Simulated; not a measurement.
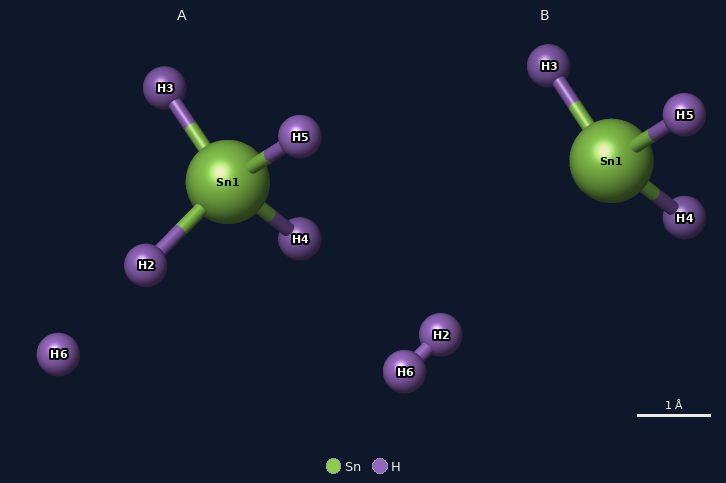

Two geometries of SnH5 (multiplicity 2), drawn at one scale. One is the start of a relaxation, the other its converged end. Style: ball-and-stick. Shown from a free direction.

All numbers below come from UKS PBE/def2-SVP. (collinear spin; force threshold 0.03 eV/Å; at most 50 steps)

Which one is relaxed?

Structure B is the relaxed one. The run was meant to prepare an end point of a later path (reaction) calculation, from a guessed geometry; whether the relaxed structure still is that end point isn't judged here. The atom that moves furthest after the best rigid fit is H2 (1.45 Å). By element the largest moves are H 1.45 Å, Sn 0.44 Å. Near-neighbour distances that change, for instance: Sn1–H2 1.743 → 3.630 Å, H2–H6 1.860 → 0.770 Å, Sn1–H3 1.729 → 1.741 Å. New bonds form, among them: H2–H6 (1.86 → 0.77 Å). Bonds break, among them: Sn1–H2 (1.74 → 3.63 Å). Over 15 accepted moves (16 points after the start) the energy falls by 1.180 eV. Largest force component: 0.043 eV/Å at the start, 0.0016 eV/Å at the end. The line search rejected the trial step at point 11 of the run, counted from 0. Cost: 28 s on 1 thread of Arm Neoverse V1 (shared host), peak memory 0.11 GiB.
